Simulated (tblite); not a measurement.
# Geometry relaxation of C3H9ClOSi

- system: C3H9ClOSi
- method: GFN2-xTB geometry optimisation, gas phase (tblite 0.8.0)

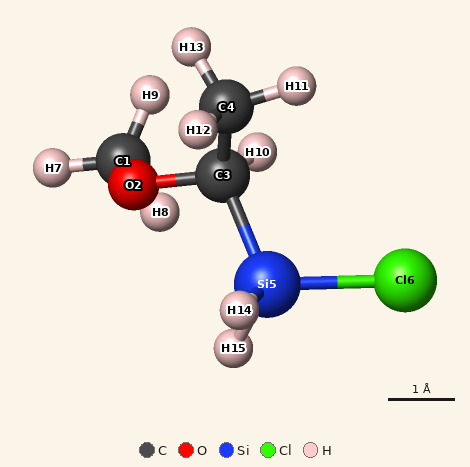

**Figure 1.** The starting structure (ball-and-stick view, seen at a tilt; atoms are numbered from 1 in the order of the input). Bond lengths as drawn: Cl–Si 2.10 Å, C–C 1.51 Å, C–H 1.10 to 1.12 Å, C–O 1.40 to 1.41 Å, C–Si 1.87 Å and H–Si 1.48 Å.

**Results in brief**

- outcome: converged
- total energy: −582.1201 eV
- hardware: 1 CPU thread, shared host
- wall time: 1 s
- peak memory: 0.18 GiB

**Input**
```
{"job": {"kind": "relax", "xc": "GFN2-xTB", "basis": "xTB"}, "charge": 0, "multiplicity": 1}
C      2.065100    -0.358200    -0.024900
O      0.962400     0.253500    -0.655700
C     -0.174000     0.081500     0.150000
C     -0.632700     1.462800     0.548400
Si    -1.464000    -0.884700    -0.792600
Cl    -2.802800    -1.729400     0.593700
H      2.958900    -0.213600    -0.667300
H      1.829500    -1.452000    -0.039000
H      2.222900    -0.026300     1.019100
H      0.146400    -0.487000     1.038500
H     -1.385800     1.372100     1.374800
H     -1.064700     2.045900    -0.300000
H      0.232000     2.004700     0.992200
H     -2.169700    -0.073800    -1.804700
H     -0.727900    -1.987700    -1.454500
```

The first line tells a small driver script what to run in tblite; the rest is the geometry in Å.

Launched with:
```bash
OMP_NUM_THREADS=1 python <driver script> task.json out
```

**What the program printed**
```
step      E/eV     max force
  0    -581.70886    1.696
  1    -581.85552    0.806
  2    -581.92212    0.552
  3    -581.94649    0.470
  4    -581.97137    0.489
  5    -581.98392    0.352
  6    -581.99493    0.242
  7    -582.00444    0.239
  8    -582.01393    0.300
  9    -582.01949    0.258
 10    -582.02305    0.147
 11    -582.02557    0.121
 12    -582.02741    0.137
 13    -582.02908    0.151
 14    -582.03090    0.125
 15    -582.03293    0.161
 16    -582.03485    0.122
 17    -582.03617    0.076
 18    -582.03701    0.072
 19    -582.03780    0.086
 20    -582.03879    0.095
 21    -582.04000    0.094
 22    -582.04133    0.098
 23    -582.04264    0.104
 24    -582.04379    0.104
 25    -582.04473    0.076
 26    -582.04545    0.071
 27    -582.04609    0.066
 28    -582.04672    0.056
 29    -582.04733    0.060
 30    -582.04784    0.051
 31    -582.04823    0.050
 32    -582.04861    0.045
 33    -582.04908    0.058
 34    -582.04963    0.061
 35    -582.05018    0.058
 36    -582.05066    0.053
 37    -582.05113    0.050
 38    -582.05171    0.065
 39    -582.05226    0.060
 40    -582.05266    0.045
 41    -582.05297    0.046
 42    -582.05338    0.055
 43    -582.05399    0.079
 44    -582.05481    0.094
 45    -582.05565    0.072
 46    -582.05632    0.063
 47    -582.05694    0.057
 48    -582.05751    0.051
 49    -582.05788    0.052
 50    -582.05808    0.035
 51    -582.05827    0.036
 52    -582.05849    0.031
 53    -582.05872    0.035
 54    -582.05888    0.036
 55    -582.05899    0.035
 56    -582.05908    0.028
 57    -582.05918    0.021
 58    -582.05927    0.028
 59    -582.05935    0.035
 60    -582.05947    0.037
 61    -582.05967    0.037
 62    -582.06002    0.054
 63    -582.06055    0.071
 64    -582.06121    0.074
 65    -582.06199    0.069
 66    -582.06285    0.068
 67    -582.06384    0.074
 68    -582.06490    0.078
 69    -582.06584    0.077
 70    -582.06664    0.065
 71    -582.06628    0.166
 72    -582.06769    0.067
 73    -582.06809    0.049
 74    -582.06933    0.053
 75    -582.06990    0.056
 76    -582.07055    0.062
 77    -582.07107    0.056
 78    -582.07145    0.052
 79    -582.07194    0.047
 80    -582.07244    0.047
 81    -582.07281    0.043
 82    -582.07305    0.040
 83    -582.07324    0.033
 84    -582.07354    0.032
 85    -582.07378    0.040
 86    -582.07408    0.042
 87    -582.07436    0.040
 88    -582.07475    0.052
 89    -582.07533    0.064
 90    -582.07609    0.076
 91    -582.07685    0.080
 92    -582.07740    0.088
 93    -582.07810    0.068
 94    -582.07880    0.087
 95    -582.08013    0.097
 96    -582.08135    0.096
 97    -582.08354    0.126
 98    -582.08562    0.104
 99    -582.08096    0.425
100    -582.08800    0.082
101    -582.08868    0.061
102    -582.08944    0.058
103    -582.08971    0.055
104    -582.09055    0.060
105    -582.09132    0.076
106    -582.09259    0.112
107    -582.09419    0.130
108    -582.09662    0.133
109    -582.09971    0.143
110    -582.10261    0.169
111    -582.10438    0.154
112    -582.10564    0.113
113    -582.10684    0.076
114    -582.10764    0.084
115    -582.10814    0.050
116    -582.10867    0.050
117    -582.10901    0.039
118    -582.10937    0.043
119    -582.11003    0.061
120    -582.11087    0.060
121    -582.11174    0.060
122    -582.11245    0.050
123    -582.11298    0.040
124    -582.11330    0.061
125    -582.11364    0.043
126    -582.11397    0.032
127    -582.11412    0.033
128    -582.11428    0.027
129    -582.11441    0.032
130    -582.11455    0.033
131    -582.11472    0.035
132    -582.11497    0.048
133    -582.11529    0.045
134    -582.11560    0.032
135    -582.11581    0.037
136    -582.11603    0.047
137    -582.11633    0.036
138    -582.11681    0.030
139    -582.11708    0.042
140    -582.11733    0.029
141    -582.11760    0.035
142    -582.11788    0.036
143    -582.11799    0.091
144    -582.11852    0.064
145    -582.11880    0.044
146    -582.11908    0.019
147    -582.11918    0.039
148    -582.11926    0.042
149    -582.11944    0.038
150    -582.11956    0.035
151    -582.11974    0.026
152    -582.11986    0.019
153    -582.11995    0.016
154    -582.12000    0.019
155    -582.12005    0.018
156    -582.12009    0.012
157    -582.12011    0.010
158    -582.12012    0.009
```

**Trajectory as extended XYZ (Å, eV, eV/Å), 7 of the 159 frames kept, from step=0 to step=158**
```
15
Properties=species:S:1:pos:R:3:forces:R:3 step=0 energy=-581.70886
C     2.0651   -0.3582   -0.0249    0.2150  -0.9400  -0.9440
O     0.9624    0.2535   -0.6557    1.1800  -0.0760  -0.1300
C    -0.1740    0.0815    0.1500   -0.2850   0.4610   0.5500
C    -0.6327    1.4628    0.5484   -0.6160   0.8850   1.3090
Si   -1.4640   -0.8847   -0.7926   -0.9340  -1.1550  -0.4060
Cl   -2.8028   -1.7294    0.5937    0.6100   0.4640  -0.7140
H     2.9589   -0.2136   -0.6673   -0.4780   0.1660   0.5270
H     1.8295   -1.4520   -0.0390    0.5150   0.3620   0.3340
H     2.2229   -0.0263    1.0191    0.0410   0.0490  -0.5520
H     0.1464   -0.4870    1.0385   -0.3680   0.2310   0.1170
H    -1.3858    1.3721    1.3748    0.3860   0.2020  -0.8130
H    -1.0647    2.0459   -0.3000    0.4790  -0.5340   0.7470
H     0.2320    2.0047    0.9922   -0.5550  -0.0990  -0.4730
H    -2.1697   -0.0738   -1.8047    0.0890  -0.1720   0.3210
H    -0.7279   -1.9877   -1.4545   -0.2810   0.1570   0.1280
15
Properties=species:S:1:pos:R:3:forces:R:3 step=26 energy=-582.04545
C     2.1211   -0.4110   -0.0822    0.0010  -0.0100   0.0060
O     0.9652    0.1873   -0.5988    0.0000  -0.0170   0.0000
C    -0.1992    0.0817    0.2379    0.0020   0.0150  -0.0180
C    -0.6686    1.4862    0.6045   -0.0150   0.0380   0.0090
Si   -1.4710   -0.9199   -0.7881   -0.0250  -0.0370   0.0140
Cl   -2.8746   -1.6892    0.4477    0.0140   0.0240  -0.0060
H     2.9310   -0.1851   -0.7749   -0.0350   0.0160  -0.0280
H     2.0100   -1.5002   -0.0098   -0.0030  -0.0110   0.0310
H     2.3793   -0.0130    0.9072   -0.0240  -0.0050  -0.0060
H     0.0642   -0.4464    1.1641    0.0430   0.0030  -0.0290
H    -1.4997    1.4420    1.3019   -0.0490  -0.0450   0.0260
H    -0.9866    2.0160   -0.2882    0.0140   0.0410  -0.0320
H     0.1425    2.0488    1.0613    0.0330   0.0070   0.0330
H    -2.1406   -0.0654   -1.7627    0.0250   0.0180   0.0010
H    -0.7775   -2.0235   -1.4417    0.0190  -0.0380  -0.0010
15
Properties=species:S:1:pos:R:3:forces:R:3 step=53 energy=-582.05872
C     2.1159   -0.3849   -0.1327   -0.0010   0.0100   0.0010
O     0.9392    0.1964   -0.6197    0.0130   0.0050  -0.0210
C    -0.1990    0.0791    0.2498    0.0180  -0.0230  -0.0190
C    -0.6788    1.4704    0.6517   -0.0130   0.0030  -0.0010
Si   -1.4559   -0.9363   -0.7765   -0.0170  -0.0130  -0.0060
Cl   -2.9597   -1.5592    0.4217   -0.0060   0.0210  -0.0120
H     2.8799   -0.2195   -0.8917   -0.0150  -0.0050   0.0140
H     1.9938   -1.4641    0.0273    0.0160   0.0110  -0.0040
H     2.4365    0.0782    0.8090   -0.0020  -0.0050  -0.0050
H     0.0982   -0.4645    1.1553   -0.0030   0.0010   0.0230
H    -1.6096    1.3977    1.2086    0.0020  -0.0020   0.0280
H    -0.8467    2.0673   -0.2406   -0.0030   0.0080  -0.0050
H     0.0635    1.9759    1.2676    0.0000  -0.0080  -0.0090
H    -2.0050   -0.1117   -1.8471    0.0100  -0.0080   0.0070
H    -0.7767   -2.1168   -1.3047    0.0000   0.0060   0.0060
15
Properties=species:S:1:pos:R:3:forces:R:3 step=79 energy=-582.07194
C     2.1338   -0.2982   -0.1725    0.0250   0.0070   0.0140
O     0.9003    0.1458   -0.6652    0.0230  -0.0320  -0.0060
C    -0.2014    0.0185    0.2467    0.0160  -0.0080  -0.0050
C    -0.6697    1.3888    0.7242   -0.0030   0.0050   0.0100
Si   -1.4751   -0.9551   -0.7927   -0.0050   0.0010   0.0200
Cl   -3.2101   -1.1205    0.2253   -0.0130  -0.0080  -0.0090
H     2.8690   -0.1076   -0.9542   -0.0290  -0.0020   0.0150
H     2.1130   -1.3739    0.0461    0.0010   0.0070  -0.0080
H     2.4299    0.2369    0.7379   -0.0200   0.0270  -0.0110
H     0.1182   -0.5639    1.1194    0.0330  -0.0060   0.0180
H    -1.5071    1.2634    1.4055   -0.0300   0.0350   0.0090
H    -0.9873    1.9880   -0.1253    0.0100   0.0200   0.0160
H     0.1265    1.9212    1.2430    0.0140  -0.0280  -0.0190
H    -1.7063   -0.2411   -2.0403   -0.0140  -0.0010  -0.0180
H    -0.9381   -2.2942   -1.0199   -0.0090  -0.0160  -0.0260
15
Properties=species:S:1:pos:R:3:forces:R:3 step=105 energy=-582.09132
C     2.1249   -0.1622   -0.1776    0.0330  -0.0040   0.0380
O     0.8337   -0.0602   -0.7136   -0.0010   0.0240  -0.0340
C    -0.2298   -0.0920    0.2410    0.0040  -0.0100   0.0100
C    -0.5664    1.2985    0.7716   -0.0030  -0.0180  -0.0230
Si   -1.5570   -0.9764   -0.8123    0.0110  -0.0670   0.0290
Cl   -3.3853   -0.8885    0.0339    0.0130   0.0210   0.0310
H     2.8174   -0.0038   -1.0039   -0.0080   0.0280   0.0420
H     2.2986   -1.1581    0.2476   -0.0120  -0.0430   0.0250
H     2.3033    0.5830    0.6053    0.0260   0.0350  -0.0620
H     0.0725   -0.7219    1.0905   -0.0040  -0.0180  -0.0020
H    -1.4199    1.2368    1.4422    0.0160   0.0030   0.0170
H    -0.8141    1.9658   -0.0498    0.0030  -0.0050  -0.0280
H     0.2787    1.7210    1.3140   -0.0320   0.0150   0.0160
H    -1.6127   -0.3549   -2.1263   -0.0050   0.0270  -0.0180
H    -1.1482   -2.3794   -0.8845   -0.0400   0.0100  -0.0420
15
Properties=species:S:1:pos:R:3:forces:R:3 step=132 energy=-582.11497
C     2.1539   -0.0805   -0.1262    0.0040  -0.0060   0.0120
O     0.8843   -0.1978   -0.7155   -0.0100  -0.0130   0.0040
C    -0.2064   -0.1879    0.2014   -0.0190  -0.0040  -0.0050
C    -0.5193    1.2139    0.7243    0.0030  -0.0070  -0.0030
Si   -1.6175   -0.9653   -0.8336    0.0250  -0.0400  -0.0110
Cl   -3.3290   -0.8764    0.2309   -0.0120  -0.0100   0.0070
H     2.8761   -0.1064   -0.9402   -0.0020  -0.0080  -0.0060
H     2.3486   -0.9166    0.5586   -0.0070   0.0220   0.0070
H     2.2658    0.8609    0.4224    0.0100  -0.0140  -0.0150
H     0.0438   -0.8328    1.0603    0.0050   0.0040  -0.0120
H    -1.4463    1.1942    1.2916    0.0020   0.0090   0.0140
H    -0.6322    1.8996   -0.1128    0.0030   0.0060   0.0220
H     0.2723    1.5815    1.3749   -0.0030   0.0280  -0.0020
H    -1.7974   -0.2099   -2.0667    0.0060   0.0060  -0.0090
H    -1.3010   -2.3684   -1.0913   -0.0050   0.0280  -0.0050
15
Properties=species:S:1:pos:R:3:forces:R:3 step=158 energy=-582.12012
C     2.1461   -0.0678   -0.1171    0.0030   0.0030   0.0010
O     0.8811   -0.2657   -0.6952   -0.0030   0.0010  -0.0060
C    -0.2160   -0.2103    0.2100    0.0000   0.0050  -0.0030
C    -0.4970    1.2014    0.7250    0.0000   0.0020   0.0000
Si   -1.6269   -0.9525   -0.8501   -0.0010  -0.0040   0.0040
Cl   -3.3148   -0.9941    0.2553   -0.0040  -0.0010  -0.0010
H     2.8765   -0.2875   -0.8941    0.0040  -0.0010   0.0010
H     2.3020   -0.7448    0.7319    0.0010  -0.0080   0.0050
H     2.2842    0.9640    0.2228    0.0040   0.0040  -0.0020
H     0.0077   -0.8550    1.0772    0.0000  -0.0010  -0.0070
H    -1.4195    1.2025    1.3006   -0.0020  -0.0010  -0.0010
H    -0.6033    1.8870   -0.1127   -0.0010   0.0020   0.0020
H     0.3054    1.5594    1.3681    0.0000  -0.0010  -0.0020
H    -1.8542   -0.1104   -2.0192    0.0000   0.0010   0.0040
H    -1.2757   -2.3182   -1.2244    0.0000   0.0000   0.0020
```

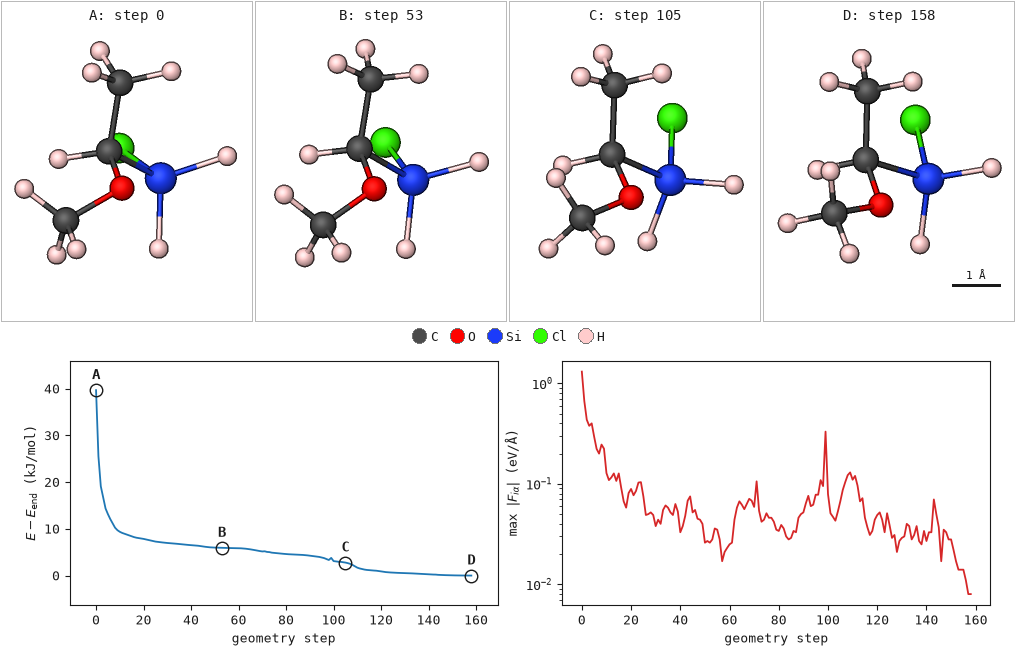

**Figure 2.** Frames of the relaxation (ball-and-stick view, seen at a tilt) above the curves, on which the letters mark them (steps are counted from 0).

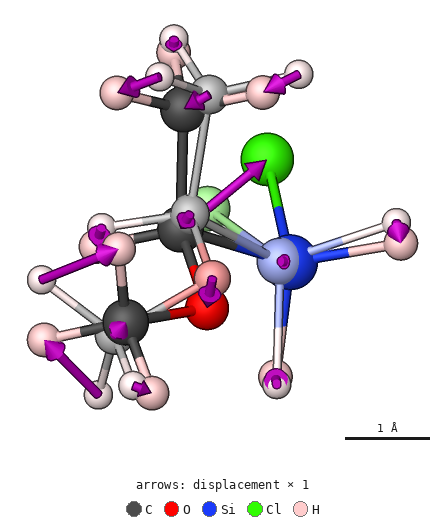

**Figure 3.** Start (faint) and end (solid) with the displacements as pink arrows, at true length (ball-and-stick view, seen at a tilt). The two geometries are laid on each other by the best rigid fit. The largest move after the best rigid fit is that of H9, 1.27 Å. By element the largest moves are H 1.27 Å, Cl 0.93 Å, O 0.50 Å, C 0.37 Å, Si 0.18 Å. Among the contacts that change: Si5–Cl6 2.104 → 2.018 Å, C3–Si5 1.867 → 1.915 Å, C4–H11 1.122 → 1.087 Å, C1–H8 1.119 → 1.097 Å. Among the angles that change: O2–C3–Si5 109.5° → 101.6°, O2–C3–C4 106.6° → 113.1°, C1–O2–C3 108.9° → 115.3°. Over 158 geometry steps the energy falls by 39.7 kJ/mol. Largest force component: 1.3 eV/Å at the start, 0.008 eV/Å at the end. (Atoms are counted from 1 in the order of the input.)

Hardware used: one thread of Arm Neoverse V1. The machine was shared with other jobs.
